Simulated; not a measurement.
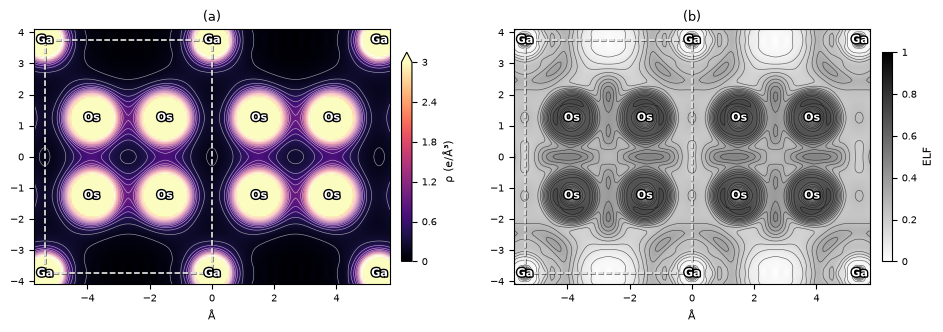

Figure 1: GaOs4. (a) valence pseudo-density; (b) electron localisation function on the (110) plane of the conventional cell.

Space group P6/mmm; a generated structure, not necessarily the stable one; computed without spin polarisation.

These are results of DFT PBE, scalar-relativistic, plane waves, PAW, not measurements.

Core electrons are frozen (PAW), and the valence fields are smoothed inside the atomic spheres.

> Interpret the plot.

The plane passes through Ga and Os nuclei.
Os–Os (2.34 Å): ρ at the midpoint is about 0.91 e/Å³; the ELF is about 0.40 at the midpoint.
Ga–Os (2.92 Å): the density is about 0.25 e/Å³ at the midpoint; the ELF is about 0.35 at the midpoint; no shared electron pair shows on this line.
Os–Os (2.50 Å): ρ is about 0.71 e/Å³ halfway; the ELF is about 0.50 at the midpoint.
The density dies away to nearly zero in the voids.
The features right at Os lie inside the PAW spheres, where the map follows smoothed inner orbitals and isn't to be read closely.

> Metal or insulator at this level of theory?

It is metallic or semimetallic at this level of theory: no gap opens.

Timing: the PBE single point behind this (5 atoms in its input) took 88 s of wall time on one thread of Intel Xeon at 2.7 GHz, with a peak memory of 0.66 GiB. The command was `dft run input.yaml --threads 1 --pin off --max-ram 2560MiB --backend cpu --events-out ev --progress --plain --runs-dir out`. The host was shared, so the time is rough. The program was a development build.
